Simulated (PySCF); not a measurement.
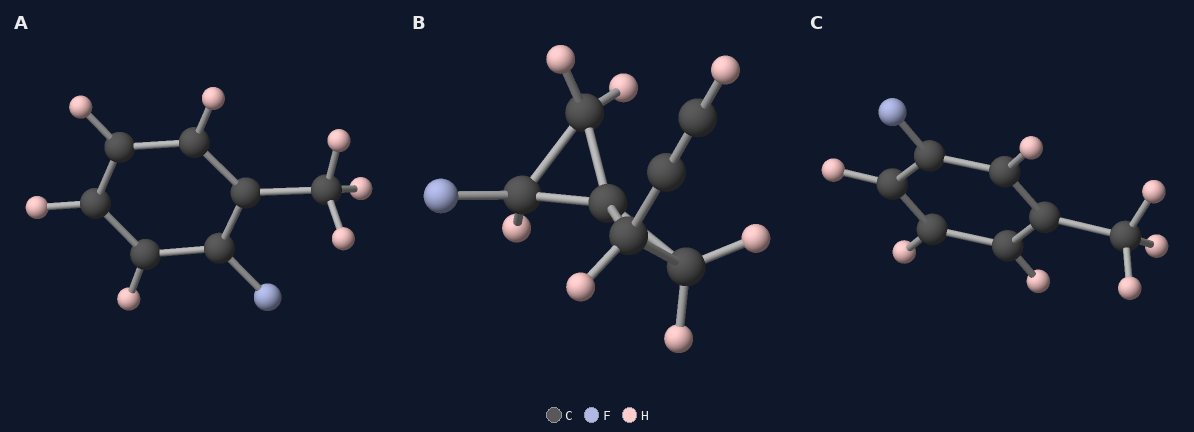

The picture comes from a calculation with PySCF.

Which panel belongs to which SMILES?
(1) Cc1ccccc1F
(2) Cc1cccc(F)c1
(3) C#C[C@@H]1C[C@]12C[C@@H]2F

A is (1), B is (3), C is (2).

Cost: 3 timed runs behind this (inputs of 15 atoms) needed 42 to 75 s of wall time each, on one thread (processor not recorded).
